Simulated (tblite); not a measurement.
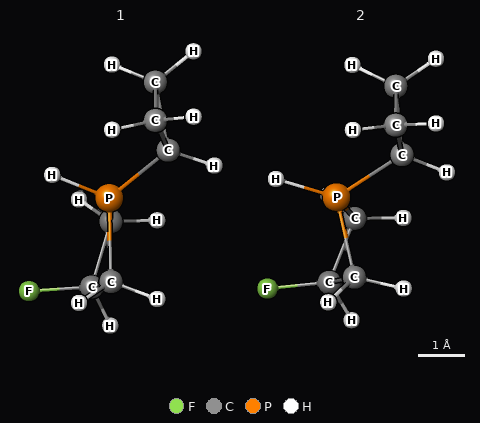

Two geometries of C6H11FP (charge +1), drawn at one scale. One is the start of a relaxation, the other its converged end. Style: ball-and-stick. Shown from a free direction.

Computed with tblite, GFN2-xTB geometry optimisation, gas phase. 

Question: Which one is relaxed?

Answer: Structure 1 is the relaxed one. The atom that moves furthest after the best rigid fit is an H atom (0.37 Å). Largest moves by element: H 0.37 Å, P 0.28 Å, C 0.18 Å, F 0.08 Å. Some distances before and after: C–P 1.795 → 1.831 Å, H–P 1.399 → 1.380 Å, C–C 1.504 → 1.486 Å, C–H 1.106 → 1.090 Å. Among the angles between lasting bonds that change: C–P–C 106.0° → 121.6°, C–P–C 106.9° → 121.6°, C–P–H 122.5° → 109.8°. Over 43 geometry steps the energy falls by 65.4 kJ/mol.

Time and hardware: the GFN2-xTB geometry optimisation behind this (19 atoms in its input) needed 0.25 s on one thread of Arm Neoverse V2, with a peak memory of 0.17 GiB. The host was shared with other jobs, which can slow a run.
